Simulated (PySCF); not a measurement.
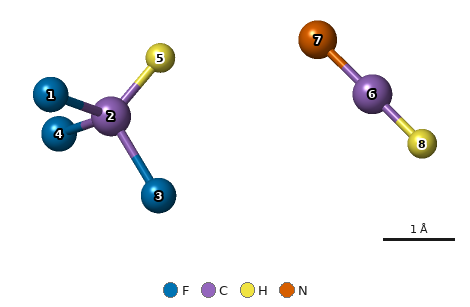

Fig. 1: The starting structure (ball-and-stick view, seen at a tilt; atoms are numbered from 1 in the order of the input). Bond lengths as drawn: C–F 1.30 to 1.36 Å, C–H 1.05 to 1.09 Å and C–N 1.15 Å.

# Geometry relaxation, with input and output: C₂H₂F₃N

- system: C₂H₂F₃N, SMILES FC(F)F.C#N
- method: PBE0-D3(BJ)/def2-SVPD geometry optimisation, gas phase (PySCF 2.14.0)

### Input
```
{"job": {"xc": "PBE0", "basis": "def2-SVPD", "d3": "d3bj", "grid": 2, "kind": "geom", "shake": 0.01}, "charge": 0, "multiplicity": 1, "parts": [{"atoms": "0-4", "charge": 0, "multiplicity": 1}, {"atoms": "5-7", "charge": 0, "multiplicity": 1}]}
F      1.268364    -0.251191    -0.359414
C     -0.031761    -0.052830    -0.030978
F     -0.419394     1.156257    -0.462309
F     -0.720137    -0.954228    -0.674945
H     -0.166778    -0.133081     1.052437
C     -0.944919     2.471231     2.572416
N     -0.676973     1.359349     2.671274
H     -1.164006     3.498569     2.483955
```

The first line tells a small driver script what to run in PySCF; the rest is the geometry in Å.

Hardware: 1 CPU thread, shared host.

Command:
```bash
OMP_NUM_THREADS=1 python <driver script> task.json out
```

### What the program printed
```
step   0  E = -430.92662626  max force = 0.019649
step   1  E = -430.92859795  max force = 0.003877
step   2  E = -430.92865925  max force = 0.001842
step   3  E = -430.92868077  max force = 0.000651
step   4  E = -430.92869329  max force = 0.000527
step   5  E = -430.92871092  max force = 0.002066
step   6  E = -430.92873844  max force = 0.003243
step   7  E = -430.92879941  max force = 0.003271
step   8  E = -430.92889573  max force = 0.001738
step   9  E = -430.92890116  max force = 0.001821
step  10  E = -430.92900736  max force = 0.000618
step  11  E = -430.92903417  max force = 0.000687
step  12  E = -430.92918741  max force = 0.000794
step  13  E = -430.92931452  max force = 0.000858
step  14  E = -430.92941923  max force = 0.002230
step  15  E = -430.92950012  max force = 0.000506
step  16  E = -430.92950366  max force = 0.000483
step  17  E = -430.92952788  max force = 0.000380
step  18  E = -430.92955621  max force = 0.000559
step  19  E = -430.92958779  max force = 0.000548
step  20  E = -430.92959146  max force = 0.000396
optimisation converged
```

### Trajectory as extended XYZ (Å, eV, eV/Å), 21 frames, from step=0 to step=20
```
8
Properties=species:S:1:pos:R:3:forces:R:3 step=0 energy=-11726.11077
F     1.2684   -0.2512   -0.3594   -0.4554   0.4473   0.2184
C    -0.0318   -0.0528   -0.0310    1.0104   0.3485   0.0583
F    -0.4194    1.1563   -0.4623    0.2732  -0.1154   0.0640
F    -0.7201   -0.9542   -0.6750   -0.8296  -0.8164  -0.5135
H    -0.1668   -0.1331    1.0524    0.0274   0.0740   0.0745
C    -0.9449    2.4712    2.5724    0.1725  -0.4600   0.0864
N    -0.6770    1.3594    2.6713    0.0554  -0.4554   0.1087
H    -1.1640    3.4986    2.4840   -0.2539   0.9774  -0.0969
8
Properties=species:S:1:pos:R:3:forces:R:3 step=1 energy=-11726.16443
F     1.2865   -0.2811   -0.3797    0.1861  -0.1485  -0.0563
C    -0.0007   -0.1113   -0.1001   -0.1842   0.1484   0.0992
F    -0.3680    1.0805   -0.5807   -0.0844   0.0451  -0.0318
F    -0.7096   -1.0504   -0.7295    0.0824  -0.0085  -0.0014
H    -0.1753   -0.1459    0.9837    0.0013  -0.0400  -0.0025
C    -0.9570    2.5200    2.6418   -0.0225   0.1994  -0.0077
N    -0.6966    1.4025    2.7399    0.0107  -0.0945  -0.0131
H    -1.1936    3.5705    2.5451    0.0107  -0.1014   0.0136
8
Properties=species:S:1:pos:R:3:forces:R:3 step=2 energy=-11726.16609
F     1.2885   -0.2886   -0.3787    0.0587   0.0547  -0.0023
C    -0.0007   -0.1062   -0.0972   -0.0947  -0.0197  -0.0040
F    -0.3775    1.0822   -0.5827    0.0544  -0.0592   0.0301
F    -0.7002   -1.0518   -0.7263   -0.0322  -0.0162  -0.0151
H    -0.1759   -0.1474    0.9861    0.0164   0.0335  -0.0062
C    -0.9565    2.5221    2.6410    0.0144  -0.0038   0.0056
N    -0.6972    1.4028    2.7289   -0.0091   0.0079  -0.0147
H    -1.1942    3.5703    2.5524   -0.0079   0.0028   0.0066
8
Properties=species:S:1:pos:R:3:forces:R:3 step=3 energy=-11726.16668
F     1.2901   -0.2852   -0.3772    0.0151   0.0102   0.0008
C    -0.0015   -0.1090   -0.0967   -0.0335   0.0060  -0.0136
F    -0.3777    1.0783   -0.5827    0.0119  -0.0270   0.0063
F    -0.6994   -1.0561   -0.7259    0.0059   0.0031   0.0087
H    -0.1751   -0.1459    0.9867    0.0036  -0.0002  -0.0015
C    -0.9563    2.5236    2.6408    0.0135  -0.0255   0.0050
N    -0.6980    1.4035    2.7212   -0.0087   0.0178  -0.0125
H    -1.1949    3.5718    2.5585   -0.0079   0.0156   0.0069
8
Properties=species:S:1:pos:R:3:forces:R:3 step=4 energy=-11726.16702
F     1.2929   -0.2814   -0.3750   -0.0197  -0.0098   0.0037
C    -0.0013   -0.1124   -0.0962    0.0271   0.0045  -0.0105
F    -0.3810    1.0714   -0.5853   -0.0153   0.0018  -0.0085
F    -0.6940   -1.0643   -0.7236    0.0168   0.0039   0.0103
H    -0.1742   -0.1464    0.9872   -0.0045  -0.0105   0.0015
C    -0.9566    2.5268    2.6409    0.0014  -0.0106   0.0009
N    -0.6997    1.4055    2.7061   -0.0032   0.0103  -0.0065
H    -1.1965    3.5758    2.5717   -0.0025   0.0104   0.0090
8
Properties=species:S:1:pos:R:3:forces:R:3 step=5 energy=-11726.16750
F     1.3000   -0.2741   -0.3712   -0.0634  -0.0249   0.0070
C     0.0010   -0.1214   -0.0968    0.1062  -0.0076   0.0034
F    -0.3909    1.0531   -0.5943   -0.0433   0.0413  -0.0286
F    -0.6773   -1.0864   -0.7191    0.0194  -0.0044   0.0033
H    -0.1721   -0.1497    0.9866   -0.0124  -0.0184   0.0030
C    -0.9586    2.5361    2.6425   -0.0177   0.0090  -0.0042
N    -0.7048    1.4128    2.6719    0.0052   0.0012   0.0046
H    -1.2004    3.5865    2.6054    0.0059   0.0038   0.0115
8
Properties=species:S:1:pos:R:3:forces:R:3 step=6 energy=-11726.16825
F     1.3124   -0.2632   -0.3680   -0.0908  -0.0331   0.0090
C     0.0074   -0.1389   -0.1008    0.1668  -0.0167   0.0186
F    -0.4088    1.0190   -0.6138   -0.0620   0.0704  -0.0437
F    -0.6442   -1.1271   -0.7143    0.0118  -0.0166  -0.0082
H    -0.1683   -0.1583    0.9820   -0.0173  -0.0204   0.0023
C    -0.9645    2.5541    2.6480   -0.0375   0.0310  -0.0057
N    -0.7150    1.4301    2.6198    0.0145  -0.0112   0.0156
H    -1.2070    3.6050    2.6640    0.0146  -0.0033   0.0121
8
Properties=species:S:1:pos:R:3:forces:R:3 step=7 energy=-11726.16991
F     1.3302   -0.2496   -0.3685   -0.0893  -0.0315   0.0070
C     0.0195   -0.1667   -0.1119    0.1682  -0.0114   0.0308
F    -0.4340    0.9661   -0.6474   -0.0566   0.0729  -0.0467
F    -0.5921   -1.1879   -0.7120   -0.0003  -0.0295  -0.0194
H    -0.1629   -0.1742    0.9699   -0.0151  -0.0142   0.0015
C    -0.9760    2.5827    2.6604   -0.0478   0.0461   0.0001
N    -0.7316    1.4624    2.5547    0.0214  -0.0243   0.0169
H    -1.2162    3.6305    2.7497    0.0196  -0.0081   0.0097
8
Properties=species:S:1:pos:R:3:forces:R:3 step=8 energy=-11726.17253
F     1.3496   -0.2377   -0.3754   -0.0397  -0.0176   0.0034
C     0.0359   -0.2021   -0.1312    0.0894   0.0048   0.0192
F    -0.4605    0.8993   -0.6956   -0.0286   0.0342  -0.0291
F    -0.5273   -1.2611   -0.7143   -0.0101  -0.0305  -0.0144
H    -0.1571   -0.1947    0.9487   -0.0099   0.0012  -0.0009
C    -0.9928    2.6189    2.6810   -0.0356   0.0327   0.0081
N    -0.7530    1.5094    2.4883    0.0196  -0.0193   0.0084
H    -1.2261    3.6576    2.8543    0.0150  -0.0057   0.0054
8
Properties=species:S:1:pos:R:3:forces:R:3 step=9 energy=-11726.17268
F     1.3997   -0.1968   -0.4056    0.0293   0.0196   0.0091
C     0.0880   -0.3215   -0.1990   -0.0936   0.0277  -0.0555
F    -0.5374    0.6491   -0.8690    0.0547  -0.0629   0.0231
F    -0.3022   -1.4956   -0.7035   -0.0082   0.0176   0.0279
H    -0.1474   -0.2546    0.8704   -0.0012   0.0335   0.0053
C    -1.0476    2.7414    2.7530   -0.0036   0.0071   0.0046
N    -0.8307    1.7194    2.2692    0.0261  -0.0493  -0.0109
H    -1.2496    3.6990    3.2048   -0.0035   0.0066  -0.0036
8
Properties=species:S:1:pos:R:3:forces:R:3 step=10 energy=-11726.17557
F     1.3767   -0.2186   -0.3884    0.0181   0.0049  -0.0043
C     0.0611   -0.2596   -0.1680   -0.0318   0.0062   0.0080
F    -0.5008    0.7753   -0.7955    0.0083  -0.0169  -0.0110
F    -0.4172   -1.3840   -0.7061   -0.0009  -0.0091   0.0080
H    -0.1552   -0.2135    0.9067   -0.0020   0.0208  -0.0068
C    -1.0203    2.6787    2.7195   -0.0004  -0.0137   0.0021
N    -0.7848    1.6030    2.3822    0.0075   0.0095   0.0063
H    -1.2412    3.6867    3.0321    0.0011  -0.0017  -0.0024
8
Properties=species:S:1:pos:R:3:forces:R:3 step=11 energy=-11726.17630
F     1.3787   -0.2143   -0.3899    0.0230   0.0096  -0.0011
C     0.0628   -0.2656   -0.1741   -0.0353  -0.0040  -0.0026
F    -0.5076    0.7528   -0.8205    0.0084  -0.0124  -0.0068
F    -0.4009   -1.4036   -0.6966   -0.0037  -0.0061   0.0133
H    -0.1588   -0.2048    0.8988   -0.0009   0.0210  -0.0055
C    -1.0229    2.6854    2.7259    0.0065  -0.0154   0.0014
N    -0.7847    1.6160    2.3710    0.0041   0.0091   0.0045
H    -1.2443    3.6880    3.0553   -0.0021  -0.0018  -0.0032
8
Properties=species:S:1:pos:R:3:forces:R:3 step=12 energy=-11726.18047
F     1.3815   -0.1861   -0.3969    0.0003   0.0167  -0.0076
C     0.0642   -0.2855   -0.2055   -0.0279  -0.0408   0.0150
F    -0.5416    0.6282   -0.9657    0.0193   0.0048  -0.0261
F    -0.3256   -1.4957   -0.6161   -0.0010   0.0159   0.0055
H    -0.1884   -0.1265    0.8499    0.0050   0.0151   0.0102
C    -1.0294    2.7101    2.7575    0.0339  -0.0094   0.0046
N    -0.7701    1.6739    2.3274   -0.0139  -0.0002  -0.0015
H    -1.2621    3.6835    3.1586   -0.0158  -0.0022  -0.0001
8
Properties=species:S:1:pos:R:3:forces:R:3 step=13 energy=-11726.18392
F     1.3770   -0.1578   -0.4071    0.0167   0.0120   0.0154
C     0.0605   -0.2961   -0.2351    0.0152  -0.0441  -0.0407
F    -0.5592    0.5022   -1.1067   -0.0141   0.0115  -0.0030
F    -0.2641   -1.5597   -0.5238   -0.0100   0.0219   0.0286
H    -0.2257   -0.0364    0.7919   -0.0044   0.0081  -0.0022
C    -1.0300    2.7255    2.7881    0.0376   0.0036   0.0079
N    -0.7527    1.7216    2.2974   -0.0227  -0.0085  -0.0082
H    -1.2779    3.6697    3.2459   -0.0183  -0.0045   0.0023
8
Properties=species:S:1:pos:R:3:forces:R:3 step=14 energy=-11726.18677
F     1.3535   -0.0546   -0.4762   -0.0127  -0.0102   0.0398
C     0.0559   -0.3387   -0.3379    0.0915  -0.0070  -0.1147
F    -0.5656    0.0226   -1.4644   -0.0439  -0.0132   0.0522
F    -0.0671   -1.6624   -0.2014   -0.0297   0.0831   0.0375
H    -0.3621    0.1946    0.5261    0.0027  -0.0224   0.0157
C    -1.0354    2.7801    2.8872    0.0298   0.0460   0.0241
N    -0.7247    1.9118    2.1986   -0.0279  -0.0645  -0.0571
H    -1.3162    3.5994    3.5294   -0.0097  -0.0119   0.0025
8
Properties=species:S:1:pos:R:3:forces:R:3 step=15 energy=-11726.18897
F     1.3669   -0.0944   -0.4402   -0.0175  -0.0210  -0.0074
C     0.0569   -0.3094   -0.2948    0.0063   0.0140   0.0083
F    -0.5727    0.2283   -1.3427    0.0047   0.0066  -0.0002
F    -0.1556   -1.6278   -0.3134    0.0088   0.0075   0.0065
H    -0.3034    0.1361    0.6415    0.0077   0.0003   0.0006
C    -1.0283    2.7480    2.8450    0.0187  -0.0047  -0.0045
N    -0.7351    1.8142    2.2387   -0.0260   0.0059  -0.0081
H    -1.2993    3.6262    3.4089   -0.0025  -0.0087   0.0048
8
Properties=species:S:1:pos:R:3:forces:R:3 step=16 energy=-11726.18907
F     1.3731   -0.1113   -0.4356    0.0149   0.0024   0.0040
C     0.0616   -0.3060   -0.2795    0.0248  -0.0054  -0.0114
F    -0.5702    0.2892   -1.2939   -0.0132   0.0039   0.0080
F    -0.1752   -1.6182   -0.3532   -0.0160  -0.0081   0.0092
H    -0.2773    0.1043    0.6803   -0.0026   0.0088  -0.0067
C    -1.0304    2.7436    2.8315    0.0024  -0.0089  -0.0087
N    -0.7550    1.8001    2.2319   -0.0122   0.0089  -0.0007
H    -1.2893    3.6296    3.3886    0.0019  -0.0015   0.0063
8
Properties=species:S:1:pos:R:3:forces:R:3 step=17 energy=-11726.18973
F     1.3770   -0.1116   -0.4428    0.0137   0.0027   0.0067
C     0.0663   -0.3080   -0.2816    0.0195  -0.0049  -0.0165
F    -0.5687    0.2670   -1.3057   -0.0126   0.0092   0.0029
F    -0.1661   -1.6220   -0.3322   -0.0152  -0.0101   0.0123
H    -0.2737    0.1182    0.6708    0.0005   0.0061  -0.0054
C    -1.0334    2.7465    2.8340   -0.0133  -0.0020  -0.0050
N    -0.7698    1.8155    2.2102    0.0001  -0.0007  -0.0019
H    -1.2850    3.6200    3.4136    0.0072  -0.0003   0.0068
8
Properties=species:S:1:pos:R:3:forces:R:3 step=18 energy=-11726.19050
F     1.3859   -0.1197   -0.4533    0.0000  -0.0076  -0.0099
C     0.0745   -0.3053   -0.2840   -0.0141   0.0132   0.0153
F    -0.5626    0.2479   -1.3192    0.0134  -0.0105  -0.0044
F    -0.1662   -1.6190   -0.2985   -0.0015   0.0042  -0.0072
H    -0.2613    0.1473    0.6576    0.0052   0.0018   0.0000
C    -1.0391    2.7450    2.8355   -0.0287   0.0076   0.0044
N    -0.7946    1.8291    2.1826    0.0141  -0.0087  -0.0034
H    -1.2759    3.6035    3.4432    0.0117  -0.0001   0.0052
8
Properties=species:S:1:pos:R:3:forces:R:3 step=19 energy=-11726.19136
F     1.3916   -0.1226   -0.4677   -0.0005  -0.0055  -0.0090
C     0.0802   -0.3034   -0.2940   -0.0282   0.0096   0.0093
F    -0.5556    0.2004   -1.3551    0.0174  -0.0083  -0.0087
F    -0.1577   -1.6169   -0.2500    0.0039  -0.0007  -0.0066
H    -0.2602    0.1895    0.6254    0.0082   0.0058   0.0065
C    -1.0452    2.7454    2.8445   -0.0210  -0.0024   0.0012
N    -0.8093    1.8499    2.1609    0.0117   0.0009   0.0029
H    -1.2719    3.5846    3.4823    0.0086   0.0005   0.0045
8
Properties=species:S:1:pos:R:3:forces:R:3 step=20 energy=-11726.19146
F     1.3913   -0.1249   -0.4696    0.0149   0.0027   0.0050
C     0.0795   -0.3028   -0.2952    0.0004  -0.0055  -0.0204
F    -0.5530    0.1997   -1.3588   -0.0038   0.0020   0.0034
F    -0.1595   -1.6161   -0.2506   -0.0097   0.0001   0.0081
H    -0.2593    0.1921    0.6240   -0.0013   0.0021  -0.0040
C    -1.0464    2.7451    2.8462   -0.0119  -0.0030   0.0010
N    -0.8080    1.8502    2.1624    0.0071   0.0015   0.0027
H    -1.2726    3.5840    3.4844    0.0042   0.0000   0.0041
```

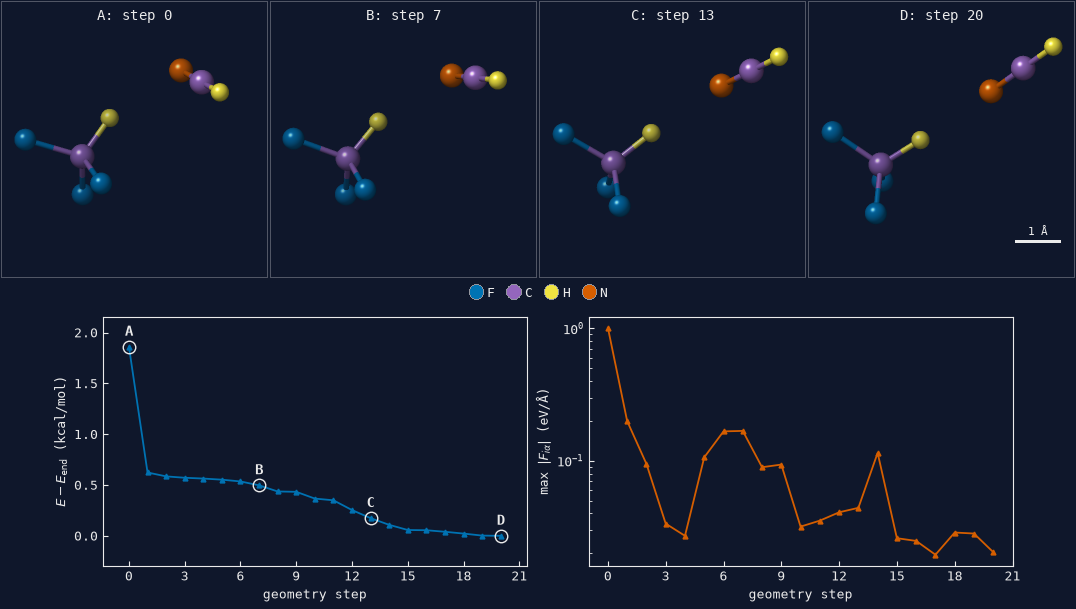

Fig. 2: Frames of the relaxation (ball-and-stick view, seen at a tilt) above the curves, on which the letters mark them (steps are counted from 0).

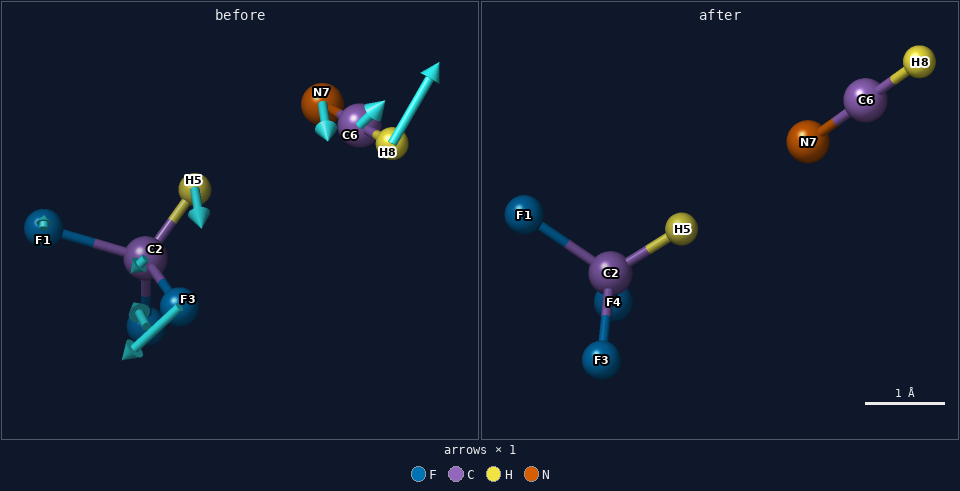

Fig. 3: Before (left) and after (right) the relaxation, at one scale (ball-and-stick view, seen at a tilt). The teal arrows give the displacements, at true length. The largest move after the best rigid fit is that of H8, 1.20 Å. By element the largest moves are H 1.20 Å, F 1.10 Å, N 0.70 Å, C 0.51 Å. Among the contacts that change: C2–F4 1.304 → 1.336 Å, C6–H8 1.054 → 1.078 Å, F1–C2 1.356 → 1.335 Å, C2–F3 1.341 → 1.336 Å. Over 20 geometry steps the energy falls by 1.86 kcal/mol. Largest force component: 1 eV/Å at the start, 0.02 eV/Å at the end. (Atoms are counted from 1 in the order of the input.)

### Summary

| quantity | value |
| --- | --- |
| outcome | converged |
| total energy | −430.929591 hartree |
| dipole moment | 5.26 D |
| point group | C1 |
| wall time | 89 s |
| peak memory | 0.71 GiB |

Hardware: one thread of AMD EPYC 9R45. The machine was shared with other jobs.
